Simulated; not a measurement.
```sh
dft run in.yaml --threads 4 --pin off --events-out ev --progress --plain --max-ram 10444MiB
```

```yaml
crystal:
  periodic: [false, false, false]
  atoms:
    - {symbol: C, position_ang: [-1.361843, -0.503471, -0.438217]}
    - {symbol: Mo, position_ang: [0.356367, 0.553741, 0.146917]}
    - {symbol: N, position_ang: [0.745136, -0.121046, 1.678517]}
    - {symbol: N, position_ang: [1.529852, 0.099188, -1.022921]}
    - {symbol: Cl, position_ang: [0.035198, 2.812295, 0.237757]}
    - {symbol: H, position_ang: [-1.207607, -1.581363, -0.480053]}
    - {symbol: H, position_ang: [-2.148996, -0.280653, 0.288439]}
    - {symbol: H, position_ang: [-1.649252, -0.142398, -1.430312]}
    - {symbol: H, position_ang: [1.365371, -0.591847, 2.324651]}
    - {symbol: H, position_ang: [2.418772, -0.295647, -1.301779]}
basis:
  gaussian: {orbitals: def2-TZVPP}
hamiltonian: {xc: {name: r2SCANh}, dispersion: d4}
output: {orbitals: {seedname: orbitals}}
```

Work out the structure from the coordinates.

Formula CH₅ClMoN₂. SMILES: `[CH3][Mo](=[NH])(=[NH])[Cl]`. This geometry has Cs symmetry. Coordination: 1 C tetrahedral; 1 Mo tetrahedral; 2 N bent.

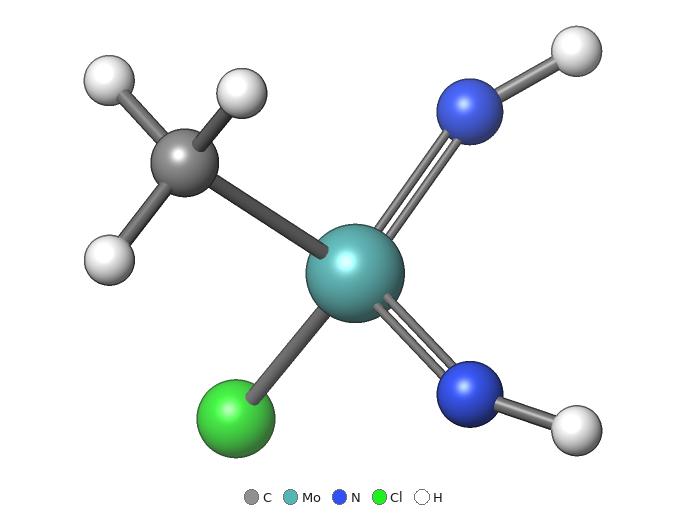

The r2SCANh-D4/def2-TZVPP single point behind this (10 atoms in its input) took 3.1 s (wall time) on 4 threads of Intel Xeon 6975P-C. The host was shared, and the program was a development build.
